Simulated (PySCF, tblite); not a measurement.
# C₃H₃NO, a complex of two parts: NMR shifts, interaction energy, infrared bands, spin-spin couplings and core binding energies

Wanted: the NMR shifts, interaction energy, infrared bands, spin-spin couplings and core binding energies for `CC#N` with `[C-]#[O+]`.

Programs: tblite 0.8.0 and PySCF 2.14.0. All values are calculated, for the isolated system unless a continuum is named. Atoms count from 0, parts from 1.

## 1. Starting point

8 atoms, charge 0, multiplicity 1; geometry: rigid parts in contact. Parts: 1 = atoms 0–5, `CC#N`, charge 0; 2 = atoms 6–7, `[C-]#[O+]`, charge 0.

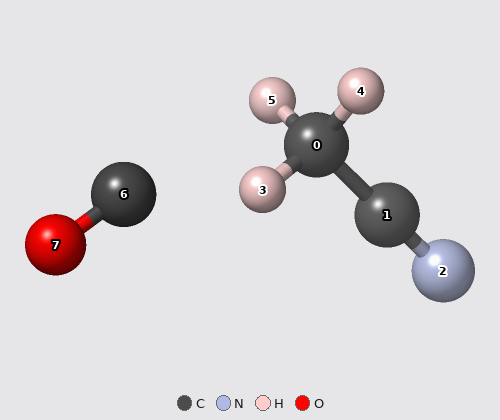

The starting geometry (carbon dark grey, nitrogen light blue, hydrogen pink, oxygen red), atoms numbered.

## 2. Docking the parts with GFN2-xTB

Job settings and geometry (Å):

```
{"job": {"kind": "dock", "xc": "GFN2-xTB", "basis": "xTB"}, "charge": 0, "multiplicity": 1, "parts": [{"atoms": "0-5", "charge": 0, "multiplicity": 1}, {"atoms": "6-7", "charge": 0, "multiplicity": 1}]}
C     -0.487252    -0.006299     0.002600
C      0.949310     0.012618    -0.004673
N      2.091815     0.027977    -0.010761
H     -0.846364    -0.679585    -0.774738
H     -0.841377    -0.352347     0.972897
H     -0.866132     0.997637    -0.185326
C     -2.654991    -1.783533    -1.875612
O     -2.946442    -2.191261    -2.885460
```

Method: GFN2-xTB search for minima from random contacts, gas phase.

Started as:

```console
> OMP_NUM_THREADS=1 python cluster_run.py task.json out
```

This one command runs all jobs of the session in turn.

Log:

```text
step      E/eV     max force
  0    -403.06294    0.103
  1    -403.06280    0.229
  2    -403.06314    0.039
  3    -403.06318    0.070
  4    -403.06329    0.054
  5    -403.06337    0.032
  6    -403.06344    0.032
  7    -403.06353    0.043
  8    -403.06368    0.049
  9    -403.06391    0.064
 10    -403.06425    0.066
 11    -403.06464    0.063
 12    -403.06496    0.057
 13    -403.06513    0.040
 14    -403.06522    0.033
 15    -403.06532    0.033
 16    -403.06541    0.030
 17    -403.06550    0.037
 18    -403.06562    0.051
 19    -403.06580    0.057
 20    -403.06603    0.047
 21    -403.06621    0.038
 22    -403.06631    0.028
 23    -403.06637    0.032
 24    -403.06649    0.039
 25    -403.06676    0.066
 26    -403.06731    0.120
 27    -403.06788    0.243
 28    -403.06855    0.068
 29    -403.06928    0.124
 30    -403.07001    0.105
 31    -403.07035    0.378
 32    -403.07118    0.107
 33    -403.07154    0.065
 34    -403.07176    0.155
 35    -403.07186    0.100
 36    -403.07211    0.072
 37    -403.07245    0.124
 38    -403.07265    0.024
 39    -403.07261    0.195
 40    -403.07274    0.014

distinct minima (kcal/mol above the one taken): 0.00 -0.36 -1.01
by PBE0-D3(BJ)/def2-SVP single points: 0.00 0.48 1.58
binding energy -1.443 kcal/mol
```

Along the way: (not every step is listed)

| step | energy from step 0 (eV) | largest force (eV/Å) |
| --- | --- | --- |
| 0 | 0.0000 | 0.1038 |
| 1 | 0.0001 | 0.2288 |
| 2 | -0.0002 | 0.0393 |
| 3 | -0.0002 | 0.0694 |
| 4 | -0.0003 | 0.0536 |
| 5 | -0.0004 | 0.0323 |
| 6 | -0.0005 | 0.0320 |
| 7 | -0.0006 | 0.0430 |
| 8 | -0.0007 | 0.0487 |
| 10 | -0.0013 | 0.0667 |
| 12 | -0.0020 | 0.0565 |
| 14 | -0.0023 | 0.0336 |
| 16 | -0.0025 | 0.0300 |
| 18 | -0.0027 | 0.0511 |
| 20 | -0.0031 | 0.0475 |
| 22 | -0.0034 | 0.0285 |
| 24 | -0.0035 | 0.0394 |
| 26 | -0.0044 | 0.1206 |
| 28 | -0.0056 | 0.0682 |
| 30 | -0.0071 | 0.1051 |
| 32 | -0.0082 | 0.1067 |
| 34 | -0.0088 | 0.1547 |
| 35 | -0.0089 | 0.1001 |
| 36 | -0.0092 | 0.0723 |
| 37 | -0.0095 | 0.1244 |
| 38 | -0.0097 | 0.0239 |
| 39 | -0.0097 | 0.1947 |
| 40 | -0.0098 | 0.0139 |

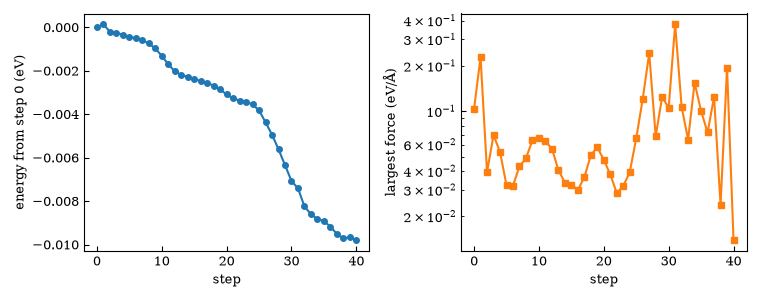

Energy and largest force along the relaxation.

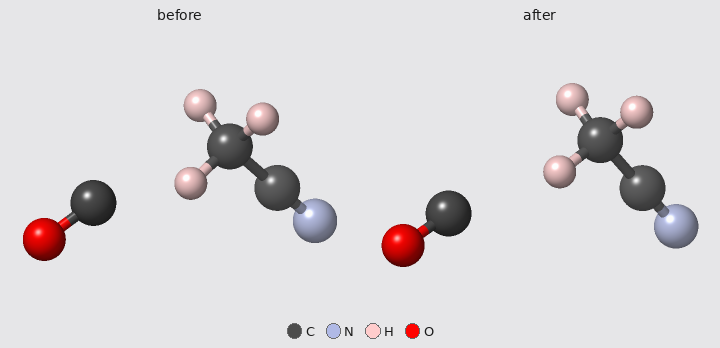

Before and after, at one scale.

Close pairs (by a distance rule), those that changed most:

| bond | before (Å) | after (Å) | change (Å) |
| --- | --- | --- | --- |
| C0–C1 | 1.437 | 1.436 | -0.001 |
| C6–O7 | 1.127 | 1.127 | -0.001 |
| C0–H3 | 1.089 | 1.090 | +0.001 |
| C1–N2 | 1.143 | 1.143 | +0.000 |
| C0–H5 | 1.089 | 1.089 | -0.000 |
| C0–H4 | 1.089 | 1.089 | -0.000 |

Contacts between the parts in the structure taken on (a selection, picked against the atoms' radii; other short pairs can be missing):

| atoms | distance (Å) | kind (by distance and angle) | angle (°) |
| --- | --- | --- | --- |
| H3···C6 | 2.57 | inside the van der Waals sum | – |

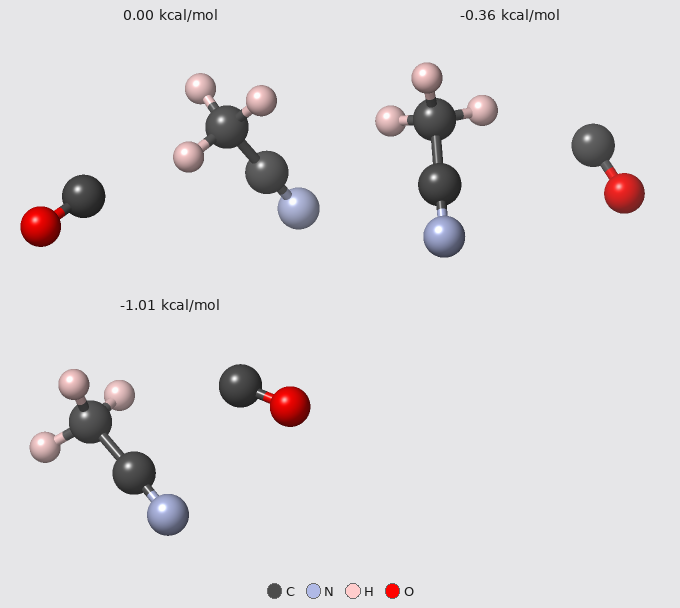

The minima found from 6 starts, with xTB energies counted from the one taken on, which the DFT single points put lowest.

## 3. Relaxing the molecule at PBE0-D3(BJ)/def2-SVPD

Job settings and geometry (Å):

```
{"job": {"xc": "PBE0", "basis": "def2-SVPD", "d3": "d3bj", "grid": 2, "kind": "geom", "shake": 0.01}, "charge": 0, "multiplicity": 1, "parts": [{"atoms": "0-5", "charge": 0, "multiplicity": 1}, {"atoms": "6-7", "charge": 0, "multiplicity": 1}]}
C     -0.451845     0.034965     0.118531
C      0.949585    -0.006145    -0.026676
N      2.071659    -0.052209    -0.143483
H     -0.909376    -0.603206    -0.612481
H     -0.754834    -0.250408     1.111574
H     -0.814203     1.085601    -0.064869
C     -2.583379    -1.805369    -2.176052
O     -3.062963    -2.406575    -2.995514
```

Log:

```text
step   0  E = -245.60070108  max force = 0.072896
step   1  E = -245.60538231  max force = 0.007104
step   2  E = -245.60548229  max force = 0.001023
step   3  E = -245.60548967  max force = 0.000273
optimisation converged
```

It took 22 s on 1 thread of Arm Neoverse V1, shared host; peak memory 0.56 GiB.

Along the way:

| step | energy from step 0 (eV) | largest force component (eV/Å) |
| --- | --- | --- |
| 0 | 0.0000 | 3.7485 |
| 1 | -0.1274 | 0.3653 |
| 2 | -0.1301 | 0.0526 |
| 3 | -0.1303 | 0.0140 |

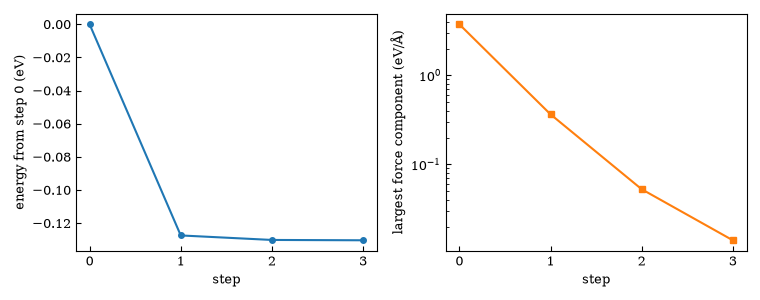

Energy and largest force along the relaxation.

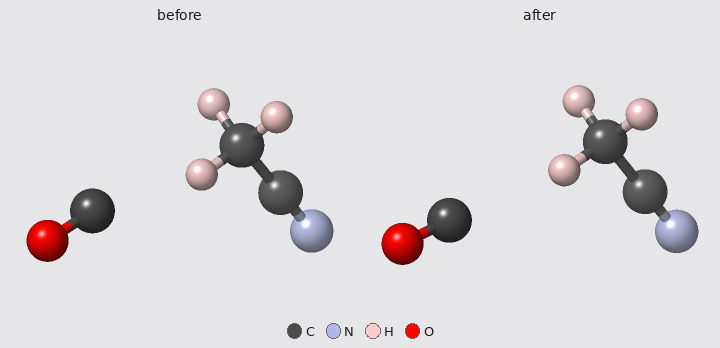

The geometry before (left) and after (right).

Close pairs (by a distance rule), those that changed most:

| bond | before (Å) | after (Å) | change (Å) |
| --- | --- | --- | --- |
| C0–C1 | 1.410 | 1.453 | +0.043 |
| C0–H5 | 1.126 | 1.099 | -0.028 |
| C1–N2 | 1.129 | 1.156 | +0.027 |
| C0–H3 | 1.073 | 1.098 | +0.026 |
| C0–H4 | 1.077 | 1.098 | +0.022 |
| C6–O7 | 1.124 | 1.128 | +0.004 |

The next job starts from the end point, and lists it.

| at the end point | value |
| --- | --- |
| rotational constants (GHz, main isotopes) | 15.127, 1.051, 0.989 |
| dipole moment (D) | 4.24 |

Contacts at the end point (a selection, picked against the atoms' radii; other short pairs can be missing):

| atoms | distance (Å) | kind (by distance and angle) | angle (°) |
| --- | --- | --- | --- |
| H3···C6 | 2.75 | inside the van der Waals sum | – |

Against the parts relaxed at this level the binding energy is -1.49 kcal/mol, without counterpoise.

## 4. NMR shieldings: PBE0/pcSseg-2

Job settings and geometry (Å):

```
{"job": {"kind": "nmr", "xc": "PBE0", "basis": "pcSseg-2"}, "charge": 0, "multiplicity": 1, "parts": [{"atoms": "0-5", "charge": 0, "multiplicity": 1}, {"atoms": "6-7", "charge": 0, "multiplicity": 1}]}
C     -0.445412     0.126178     0.209541
C      0.996850     0.053029     0.052271
N      2.144497    -0.004143    -0.073835
H     -0.943526    -0.531151    -0.516006
H     -0.731381    -0.185522     1.223125
H     -0.790816     1.156297     0.046793
C     -2.545695    -1.890763    -2.294832
O     -3.147121    -2.456361    -3.062871
```

With the program's defaults for keys left out, this is: GIAO PBE0/pcSseg-2 NMR shielding, non-relativistic, gas phase.

Log:

```text
coarse grid: 7272 points
cycle   1  E = -245.7709406154  dE =  4.194e-01  |g| = 6.903e-01  |ddm| = 1.940e+00
cycle   2  E = -245.3513655629  dE =  4.196e-01  |g| = 1.624e+00  |ddm| = 1.086e+00
cycle   3  E = -245.8677388258  dE = -5.164e-01  |g| = 8.175e-02  |ddm| = 7.467e-01
cycle   4  E = -245.8691250547  dE = -1.386e-03  |g| = 3.616e-02  |ddm| = 8.843e-02
cycle   5  E = -245.8693685747  dE = -2.435e-04  |g| = 1.435e-02  |ddm| = 2.391e-02
cycle   6  E = -245.8694039615  dE = -3.539e-05  |g| = 5.367e-03  |ddm| = 8.627e-03
cycle   7  E = -245.8694098981  dE = -5.937e-06  |g| = 9.105e-04  |ddm| = 2.748e-03
final grid: 71944 points
cycle   8  E = -245.8718232259  dE = -4.010e-05  |g| = 1.024e-02  |ddm| = 3.221e-02
cycle   9  E = -245.8717667057  dE =  5.652e-05  |g| = 2.056e-02  |ddm| = 1.123e-02
cycle  10  E = -245.8718422385  dE = -7.553e-05  |g| = 2.036e-03  |ddm| = 7.302e-03
cycle  11  E = -245.8718431212  dE = -8.828e-07  |g| = 2.377e-04  |ddm| = 1.252e-03
cycle  12  E = -245.8718431168  dE =  4.416e-09  |g| = 2.746e-04  |ddm| = 2.369e-04
cycle  13  E = -245.8718431326  dE = -1.577e-08  |g| = 4.080e-05  |ddm| = 1.409e-04
cycle  14  E = -245.8718431330  dE = -3.851e-10  |g| = 6.348e-06  |ddm| = 3.588e-05
converged SCF energy = -245.8718431330

GIAO shielding tensors (ppm)
atom      isotropic    diamagn.    paramagn.     s11        s22        s33       span
  0 C      183.393     243.618     -60.225    175.633    176.699    197.846     22.213
  1 C       60.458     263.043    -202.586    -55.224    -54.827    291.425    346.649
  2 N      -36.865     333.571    -370.436   -211.026   -210.040    310.470    521.496
  3 H       29.357      28.357       1.001     23.890     26.253     37.929     14.038
  4 H       29.713      28.403       1.309     25.325     27.834     35.978     10.653
  5 H       29.708      28.488       1.220     25.385     27.807     35.932     10.547
  6 C      -16.827     261.096    -277.924   -162.316   -162.270    274.104    436.419
  7 O      -85.401     394.465    -479.867   -333.531   -333.478    410.806    744.337

== part 1 alone, relaxed ==
coarse grid: 5096 points
cycle   1  E = -132.5955215058  dE =  2.182e-01  |g| = 4.107e-01  |ddm| = 1.630e+00
cycle   2  E = -132.4547654834  dE =  1.408e-01  |g| = 9.026e-01  |ddm| = 8.788e-01
cycle   3  E = -132.6364947940  dE = -1.817e-01  |g| = 7.900e-02  |ddm| = 5.971e-01
cycle   4  E = -132.6378967494  dE = -1.402e-03  |g| = 2.575e-02  |ddm| = 7.028e-02
cycle   5  E = -132.6380517820  dE = -1.550e-04  |g| = 3.463e-03  |ddm| = 1.597e-02
cycle   6  E = -132.6380543464  dE = -2.564e-06  |g| = 1.106e-03  |ddm| = 3.382e-03
final grid: 49528 points
cycle   7  E = -132.6412914822  dE = -3.703e-05  |g| = 4.639e-03  |ddm| = 2.334e-02
cycle   8  E = -132.6412915166  dE = -3.442e-08  |g| = 4.667e-03  |ddm| = 5.803e-03
cycle   9  E = -132.6412966229  dE = -5.106e-06  |g| = 7.675e-04  |ddm| = 2.712e-03
cycle  10  E = -132.6412967301  dE = -1.073e-07  |g| = 3.184e-04  |ddm| = 5.799e-04
cycle  11  E = -132.6412967502  dE = -2.011e-08  |g| = 6.559e-05  |ddm| = 1.760e-04
cycle  12  E = -132.6412967513  dE = -1.044e-09  |g| = 5.984e-06  |ddm| = 5.576e-05
cycle  13  E = -132.6412967513  dE = -8.242e-12  |g| = 5.896e-07  |ddm| = 3.796e-06
converged SCF energy = -132.6412967513

GIAO shielding tensors (ppm)
atom      isotropic    diamagn.    paramagn.     s11        s22        s33       span
  0 C      183.438     243.796     -60.358    176.135    176.135    198.045     21.910
  1 C       60.875     263.139    -202.264    -54.373    -54.372    291.371    345.743
  2 N      -38.161     333.463    -371.623   -212.313   -212.312    310.144    522.458
  3 H       29.526      28.666       0.860     25.077     27.526     35.975     10.898
  4 H       29.526      28.666       0.860     25.077     27.526     35.976     10.898
  5 H       29.526      28.663       0.863     25.077     27.526     35.976     10.898

== part 2 alone, relaxed ==
coarse grid: 2176 points
cycle   1  E = -113.1765241995  dE =  1.951e-01  |g| = 5.470e-01  |ddm| = 1.041e+00
cycle   2  E = -112.9242956521  dE =  2.522e-01  |g| = 1.295e+00  |ddm| = 5.954e-01
cycle   3  E = -113.2303239964  dE = -3.060e-01  |g| = 2.548e-02  |ddm| = 4.290e-01
cycle   4  E = -113.2304725364  dE = -1.485e-04  |g| = 8.687e-03  |ddm| = 2.643e-02
cycle   5  E = -113.2304897224  dE = -1.719e-05  |g| = 1.518e-03  |ddm| = 6.888e-03
cycle   6  E = -113.2304900936  dE = -3.712e-07  |g| = 1.890e-04  |ddm| = 6.666e-04
final grid: 22416 points
cycle   7  E = -113.2293830044  dE = -9.405e-07  |g| = 9.609e-03  |ddm| = 1.558e-02
cycle   8  E = -113.2293204903  dE =  6.251e-05  |g| = 2.107e-02  |ddm| = 1.011e-02
cycle   9  E = -113.2293992965  dE = -7.881e-05  |g| = 1.037e-04  |ddm| = 7.017e-03
cycle  10  E = -113.2293992983  dE = -1.786e-09  |g| = 2.551e-05  |ddm| = 7.762e-05
cycle  11  E = -113.2293992984  dE = -1.343e-10  |g| = 9.233e-06  |ddm| = 2.581e-05
converged SCF energy = -113.2293992984

GIAO shielding tensors (ppm)
atom      isotropic    diamagn.    paramagn.     s11        s22        s33       span
  0 C      -19.138     260.629    -279.767   -165.152   -165.151    272.889    438.041
  1 O      -85.853     394.508    -480.360   -333.966   -333.965    410.373    744.339
```

Wall time 32 s (1 thread of Arm Neoverse V1, shared host); peak memory 0.78 GiB.

No reference compound was run at this level, so shieldings alone are listed.

| atoms | environment | σ (ppm) |
| --- | --- | --- |
| C6 | carbon bonded to O | -16.8 |
| C1 | carbon bonded to C, N | 60.5 |
| C0 | carbon bonded to C, 3 H | 183.4 |
| H3 | hydrogen on a carbon bonded to C | 29.36 |
| H5 | hydrogen on a carbon bonded to C | 29.71 |
| H4 | hydrogen on a carbon bonded to C | 29.71 |
| N2 | nitrogen bonded to C | -36.9 |
| O7 | oxygen bonded to C | -85.4 |

Charges from the same density, by scheme (e):

| atoms | Mulliken | IAO | Hirshfeld | ESP fit |
| --- | --- | --- | --- | --- |
| C0 | -0.03 | -0.47 | -0.09 | -0.54 |
| C1 | -0.03 | 0.15 | 0.08 | 0.50 |
| N2 | -0.16 | -0.26 | -0.24 | -0.51 |
| C6 | 0.11 | 0.18 | 0.12 | 0.16 |
| O7 | -0.10 | -0.18 | -0.08 | -0.09 |

Mulliken charges:

| atom | value (e) |
| --- | --- |
| C0 | -0.03 |
| C1 | -0.03 |
| N2 | -0.16 |
| H3 | 0.07 |
| H4 | 0.07 |
| H5 | 0.07 |
| C6 | 0.11 |
| O7 | -0.10 |

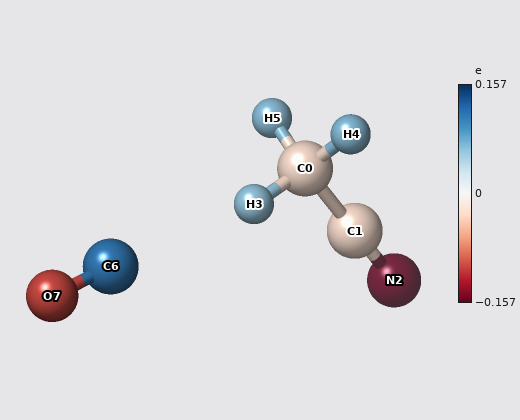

Mulliken charges, as colours on the atoms.

Mayer bond orders: C0–C1 0.98, C1–N2 3.05, C6–O7 2.45.

Against the parts alone, each relaxed by itself:

| atom | σ alone (ppm) | σ in the cluster | shift on binding (ppm) |
| --- | --- | --- | --- |
| C6 | -19.14 | -16.83 | -2.31 |
| N2 | -38.16 | -36.87 | -1.30 |
| O7 | -85.85 | -85.40 | -0.45 |
| C1 | 60.88 | 60.46 | +0.42 |
| C0 | 183.44 | 183.39 | +0.05 |
| H4 | 29.53 | 29.71 | -0.19 |
| H5 | 29.53 | 29.71 | -0.18 |
| H3 | 29.53 | 29.36 | +0.17 |

(Continued in part 2 of 4.)
